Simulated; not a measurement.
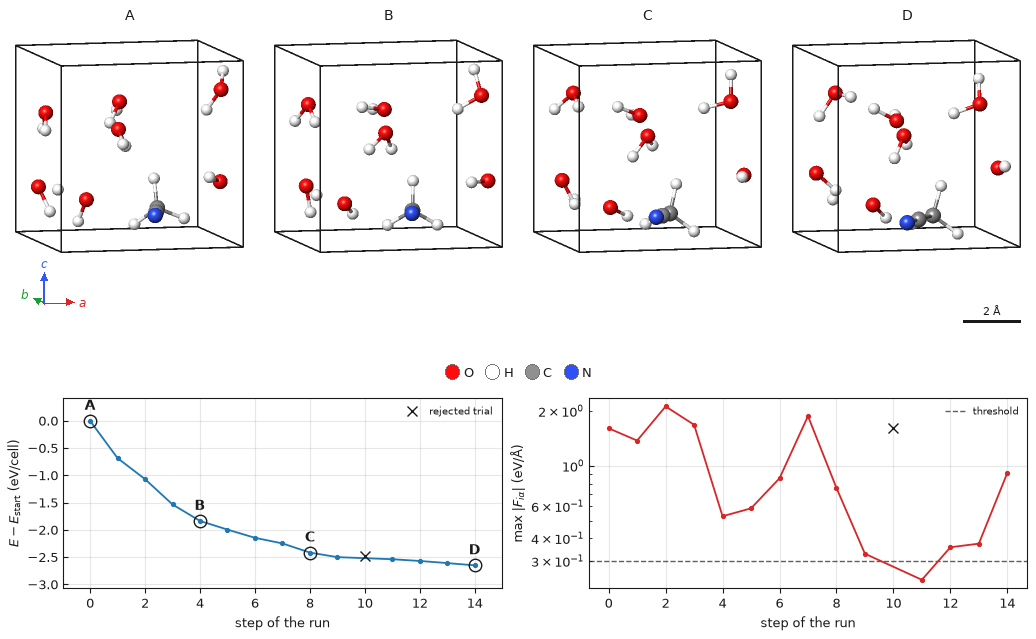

Frames of a relaxation of an amorphous cell of composition H15C2NO6, marked on the history of the run. A ball-and-stick model of the cell of the calculation, seen slightly off an axis.

The cell holds 6 H2O + 1 CH3CN. The run prepares the start of a later molecular dynamics calculation, from a guessed geometry.

Method: DFT PBE-D3(BJ), scalar-relativistic, plane waves, PAW.

The input:
```yaml
crystal:
  lattice:
    - [6.647137, 0.0, 0.0]
    - [0.0, 6.647137, 0.0]
    - [0.0, 0.0, 6.647137]
  atoms:
    - { symbol: O, position: [1.0034135, 0.5177646, 0.2941372] }
    - { symbol: H, position: [1.0566682, 0.4771142, 0.1647411] }
    - { symbol: H, position: [0.9167504, 0.407223, 0.3328922] }
    - { symbol: O, position: [0.0539143, 0.5584033, 0.6861063] }
    - { symbol: H, position: [0.0664097, 0.6663733, 0.5890588] }
    - { symbol: H, position: [0.0228879, 0.4414493, 0.6049213] }
    - { symbol: O, position: [0.4753426, 0.620006, 0.7265827] }
    - { symbol: H, position: [0.4927215, 0.7521216, 0.6676308] }
    - { symbol: H, position: [0.4038755, 0.544856, 0.6242264] }
    - { symbol: O, position: [0.162838, 0.1020535, 0.2665076] }
    - { symbol: H, position: [0.1360315, 0.1744764, 0.142943] }
    - { symbol: H, position: [0.2263953, -0.021281, 0.2219998] }
    - { symbol: O, position: [0.8874208, 0.0359038, 0.8452424] }
    - { symbol: H, position: [0.9255256, 0.1461836, 0.932525] }
    - { symbol: H, position: [0.8243296, 0.1012867, 0.7313281] }
    - { symbol: O, position: [0.3726453, 0.2341091, 0.623586] }
    - { symbol: H, position: [0.4325494, 0.3206696, 0.5228355] }
    - { symbol: H, position: [0.3653383, 0.1039841, 0.558425] }
    - { symbol: C, position: [0.6983837, 0.6826973, 0.1425679] }
    - { symbol: C, position: [0.6390282, 0.4711216, 0.1455776] }
    - { symbol: "N", position: [0.5911501, 0.3004579, 0.1480053] }
    - { symbol: H, position: [0.6962071, 0.7441415, 0.2948425] }
    - { symbol: H, position: [0.850043, 0.6979489, 0.0814571] }
    - { symbol: H, position: [0.5946658, 0.769132, 0.0490836] }
basis:
  ecutwfc: 420.0
kpoints:
  mp_grid: { grid: [1, 1, 1] }
hamiltonian:
  xc: pbe
  dispersion: d3bj
scf:
  occupations: { method: fermi_dirac, width: 0.05 }
  lower_state_search: "off"
relax:
  f_tol: 0.3
  max_steps: 15
  adjacent_minimum: "off"
```

Launched with:
```bash
dft run input.yaml --threads 1 --pin off --max-ram 3072MiB --backend cpu --events-out ev --progress --plain --runs-dir out
```

**What happens along the run?**

The relaxation stopped without meeting its thresholds, so the last structure isn't shown to be converged. It used up its limit of 15 steps. Over 13 accepted moves (14 points after the start) the energy falls by 2.649 eV per cell of the calculation. The largest force component goes from 1.6 to 0.91 eV/Å. The line search rejected the trial step at point 10 of the run, counted from 0. The forces were under the threshold at step 11 (counted from 0), but the run went on from there. The atom that moves furthest is H6 (1.56 Å roughly along [1 0 1]). By element the largest moves are H 1.56 Å, N 0.95 Å, O 0.88 Å, C 0.59 Å. The lattice vectors keep their values. Among the contacts that change: O4–H5 0.969 → 0.999 Å, O10–H11 0.969 → 0.993 Å, C20–N21 1.178 → 1.162 Å, C19–C20 1.461 → 1.445 Å. Among the angles between lasting bonds that change: H5–O4–H6 104.0° → 101.4°, H2–O1–H3 104.0° → 101.9°. Cost: 29 s on 1 thread of Arm Neoverse V2, with other jobs on the host, peak memory 0.34 GiB. From step 0 to 4: H atoms move most (0.62 Å), energy −1.834 eV per cell of the calculation. From step 4 to 8: H atoms move most (0.58 Å), energy −0.580 eV per cell of the calculation. From step 8 to 14: H6 moves most (0.59 Å), energy −0.234 eV per cell of the calculation.

Limits of the set-up: the periodic images lie only 6.6 Å apart, so the values are limited by the cell's size.
